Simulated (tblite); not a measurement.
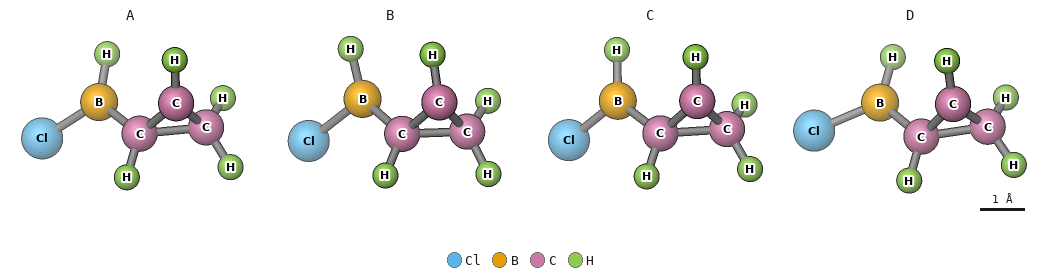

4 geometries from one relaxation of C3H5BCl (multiplicity 2), in shuffled order. A ball-and-stick model, seen at a tilt.

Computed with GFN2-xTB geometry optimisation, gas phase in tblite. 

### Order the frames from highest to lowest energy.

B, C, A, D. They are steps 0, 18, 32, 61, at +75.8 kJ/mol, +6.72 kJ/mol, +2.21 kJ/mol relative to the last. The largest move after the best rigid fit is that of an H atom, 0.82 Å. By element the largest moves are H 0.82 Å, Cl 0.69 Å, C 0.16 Å, B 0.11 Å. Some distances before and after: B–Cl 1.859 → 1.700 Å, C–C 1.512 → 1.444 Å, C–C 1.526 → 1.477 Å, C–H 1.112 → 1.069 Å. Among the angles between lasting bonds that change: C–C–H 111.3° → 130.7°, C–C–H 117.7° → 131.7°, C–C–H 113.2° → 120.1°. Over 61 geometry steps the energy falls by 75.8 kJ/mol.

Time and hardware: the GFN2-xTB geometry optimisation behind this (10 atoms in its input) needed 0.24 s on one thread of Arm Neoverse V1, with a peak memory of 0.18 GiB. The host was shared with other jobs, which can slow a run.
